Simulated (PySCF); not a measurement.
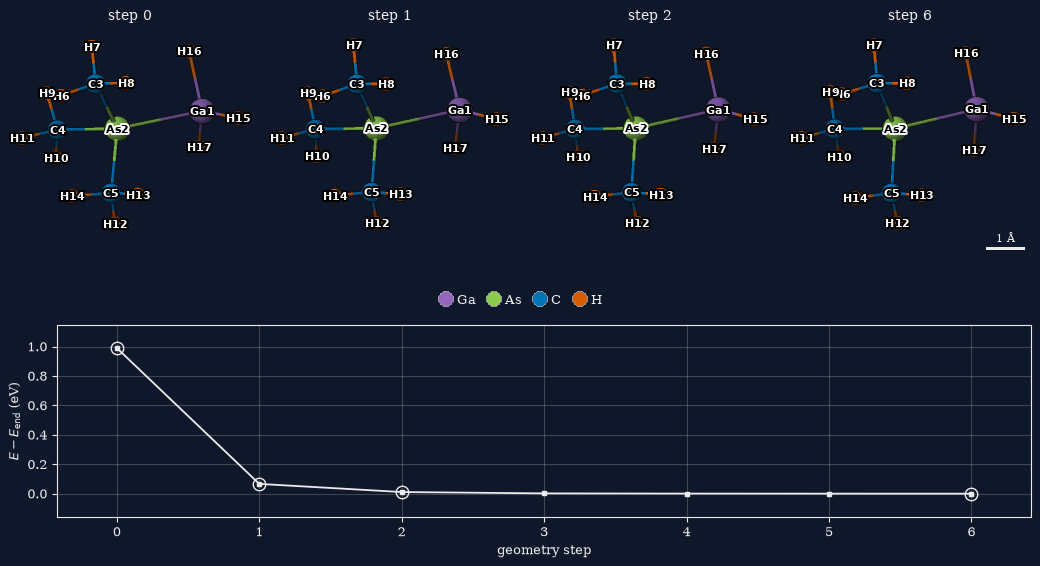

Frames of a relaxation of C₃H₁₂AsGa, marked on the history of the run. A ball-and-stick model, seen at a tilt.

The start comes from GFN1-xTB. Its atoms were then displaced at random by about 0.03 Å.

Method: PBE0-D3(BJ)/def2-SVP geometry optimisation, gas phase (PySCF 2.14.0, density-fitted response routines). 

### Describe the path.

After 6 geometry steps the energy has fallen by 0.990 eV. The largest move after the best rigid fit is that of H15, 0.18 Å. Largest moves by element: H 0.18 Å, Ga 0.16 Å, C 0.13 Å, As 0.07 Å. Among the contacts that change: Ga1–H16 1.685 → 1.583 Å, Ga1–H15 1.483 → 1.583 Å, C3–H8 1.193 → 1.099 Å, Ga1–H17 1.494 → 1.582 Å. Bond angles that change, for instance: H9–C4–H11 100.3° → 109.7°, As2–C4–H11 120.2° → 111.0°, H10–C4–H11 101.5° → 109.7°. The run took 5.9 min on 1 thread of Intel(R) Xeon(R) Processor @ 2.50GHz (shared host). From step 0 to 1: H15 moves most (0.13 Å), energy −0.923 eV. From step 1 to 2: H15 moves most (0.04 Å), energy −0.055 eV. From step 2 to 6: H17 moves most (0.06 Å), energy −0.011 eV.

```csv
step,"E − E(0), eV"
0,0.0000
1,-0.9233
2,-0.9786
3,-0.9878
4,-0.9891
5,-0.9896
6,-0.9897
```
